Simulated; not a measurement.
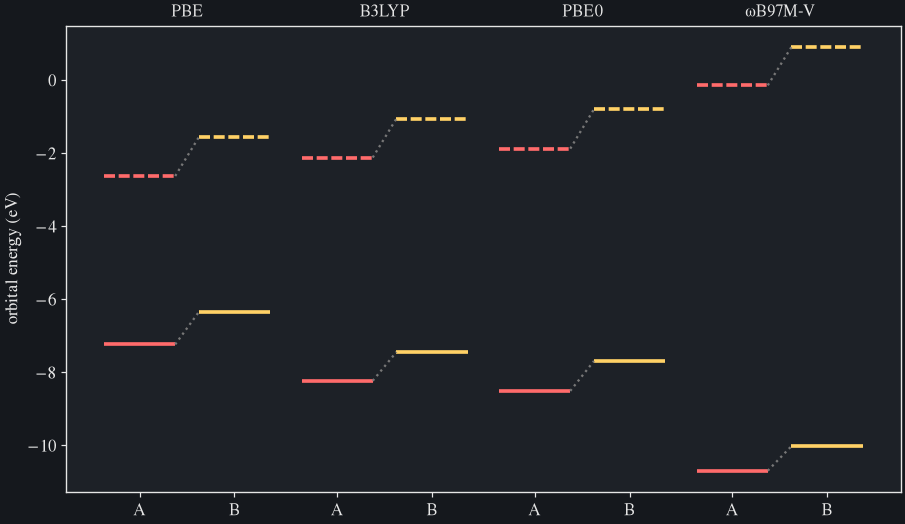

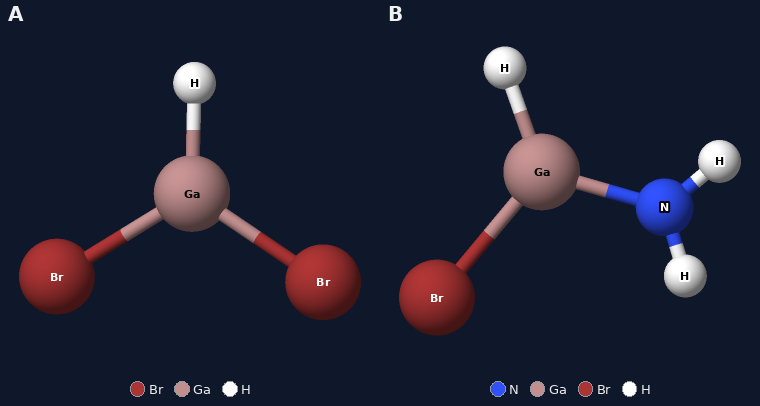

One change: A, GaHBr₂ (SMILES [Br][GaH][Br]), becomes B, GaNH₃Br (SMILES [NH2][GaH][Br]). Br on Ga is replaced by NH₂. HOMO (solid) and LUMO (dashed) computed in def2-TZVPP at PBE0-D4/def2-TZVP geometries, both minima by their frequencies, gas phase. Empty levels above zero depend strongly on the basis.

**What does the change do to HOMO and LUMO?**

PBE: the HOMO rises by 0.89 eV, the LUMO rises by 1.07 eV, and the separation goes from 4.61 to 4.79 eV. B3LYP: the HOMO rises by 0.79 eV, the LUMO rises by 1.07 eV, and the separation goes from 6.11 to 6.39 eV. PBE0: the HOMO rises by 0.82 eV, the LUMO rises by 1.08 eV, and the separation goes from 6.63 to 6.89 eV. ωB97M-V: the HOMO rises by 0.67 eV, the LUMO rises by 1.05 eV, and the separation goes from 10.55 to 10.92 eV.

**Do the functionals agree on the effect?**

They agree on the direction for both levels; the HOMO shift lies between 0.67 and 0.89 eV and the LUMO shift between 1.05 and 1.08 eV, while the separations themselves differ by up to 6.1 eV between functionals.
